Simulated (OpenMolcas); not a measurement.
# A OpenMolcas job on [B2H2Cl2]− (SMILES [BH2-]B(Cl)Cl)

Wanted: a geometry optimisation of [B2H2Cl2]−.

The calculation is run with OpenMolcas 26.06.

7 further runs of the same task are left out: 2 that didn't finish, 5 set aside as unsound or not needed.

## Step 1: The system as given

[B2H2Cl2]−: 6 atoms, total charge -1, spin state doublet. As SMILES, `[BH2-]B(Cl)Cl`. The coordinates come from a GFN2-xTB relaxation. The run starts from this shape.

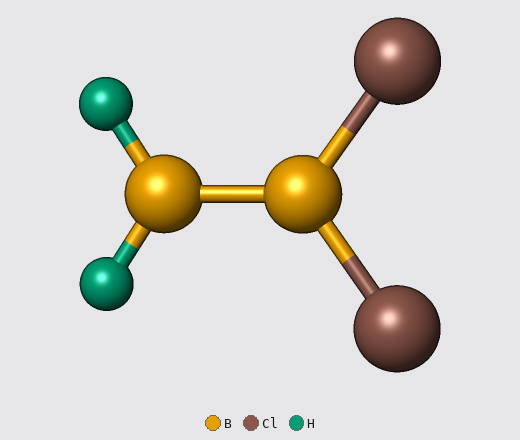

Viewed from a chosen angle; boron amber, chlorine brown, hydrogen teal.

## Step 2: The job

test.input reads:

```
* B2Cl2H2 Hartree-Fock

&GATEWAY
  BASLIB = $CurrDir
  COORD
  6
  angstrom
  B       -0.760010       0.487400       0.201300
  B        0.534770      -0.338020      -0.137360
  Cl       1.977310      -0.573740       0.964820
  Cl       0.846670      -1.234480      -1.708930
  H       -0.923510       1.055100       1.240770
  H       -1.675230       0.603740      -0.560600
  BASIS = MINI
  GROUP = NoSym
>>> EXPORT MOLCAS_MAXITER=2
>>> Do While

&SEWARD

&SCF
  UHF
  CHARGE = -1
  SPIN = 2
  PRORBITALS = 1 1

&SLAPAF
>>> EndDo
```

The basis set MINI is read from a file made from the Basis Set Exchange's data (not shown).

The run is started by

```sh
$ export MOLCAS_MEM=1860
$ pymolcas test.input > test.log
```

The log of the run:

```text
--- Start Module: gateway ---

                                              &GATEWAY

                       available to each process: 1.9 GB of memory, 1 thread

 Basis Set     1 Label: B.MINI
 Basis set is read from library:.
 basistype.tbl is not found

 Basis Set     2 Label: CL.MINI
 Basis set is read from library:.
 basistype.tbl is not found

 Basis Set     3 Label: H.MINI
 Basis set is read from library:.
 basistype.tbl is not found

++    Symmetry information:
      ---------------------

                    Character Table for C1

                             E
                    a        1  x, y, xy, Rz, z, xz, Ry, yz, Rx, I
--

++    Basis set information:
      ----------------------

      Basis set label: B.MINI.........

      Electronic valence basis set:
      ------------------
      Associated Effective Charge   5.000000 au
      Associated Actual Charge      5.000000 au
      Nuclear Model: Point charge

      Shell  nPrim  nBasis  Cartesian Spherical Contaminant
         s       6       2        X
         p       3       1        X

      Basis set label: CL.MINI.........

      Electronic valence basis set:
      ------------------
      Associated Effective Charge  17.000000 au
      Associated Actual Charge     17.000000 au
      Nuclear Model: Point charge

[... 119 lines left out ...]
      Nuclear repulsion energy =  155.12389754
[... 42 lines left out ...]
                               UHF SCF        iterations: Energy and convergence statistics
[... 27 lines left out ...]
 *                                             SCF/KS-DFT Program, Final results                                             *
[... 82 lines left out ...]
      Title: Natural orbitals
[... 113 lines left out ...]
 Convergence test a la Schlegel.
[... 1 line left out ...]
 Convergence criterion on step/parameter<=: 3.0E-04
[... 18 lines left out ...]
  force constant weighted redundant internal coordinates.
[... 21 lines left out ...]
       +  Value      Threshold Converged? +  Value      Threshold Converged? +
[... 97 lines left out ...]
Iter      Energy       Change     Norm      Max    Element    Max     Element     Final Energy Update Update   Index
[... 12 lines left out ...]
 No convergence after max iterations
[... 10 lines left out ...]
  NOTE: on convergence the final predicted structure will be printed here.
[... 14 lines left out ...]
 * Nuclear coordinates of the final structure / angstrom *
[... 9 lines left out ...]
                    ***************************************
                    *    InterNuclear Distances / bohr    *
                    ***************************************

               1 B1            2 B2            3 CL3           4 CL4           5 H5
    1 B1       0.000000
    2 B2       3.187570        0.000000
    3 CL3      6.074387        3.621778        0.000000
    4 CL4      6.073517        3.623392        5.853296        0.000000
    5 H5       2.505562        4.965766        6.658905        8.334900        0.000000
    6 H6       2.505469        4.968966        8.336973        6.661348        4.293407

               6 H6
    6 H6       0.000000

                    *******************************************
                    *    InterNuclear Distances / angstrom    *
                    *******************************************

               1 B1            2 B2            3 CL3           4 CL4           5 H5
    1 B1       0.000000
    2 B2       1.686789        0.000000
    3 CL3      3.214427        1.916563        0.000000
    4 CL4      3.213967        1.917416        3.097431        0.000000
    5 H5       1.325886        2.627770        3.523741        4.410639        0.000000
    6 H6       1.325837        2.629463        4.411736        3.525034        2.271973

               6 H6
    6 H6       0.000000

                    **************************************
                    *    Valence Bond Angles / degree    *
                    **************************************
                          Atom centers                 Phi
                      5 H5       1 B1       6 H6       117.92
--
--- Stop Module: slapaf /rc=_RC_NOT_CONVERGED_ ---

.#######################.
.# Convergence problem #.
.#######################.

    Timing: Wall=3.52 User=2.64 System=0.69
```

Wall time 3.9 s (1 thread of Arm Neoverse V2, shared host); peak memory 0.37 GiB.

## Step 3: Diagnosis

The iterations ended before the threshold was met.

Cause: few steps.
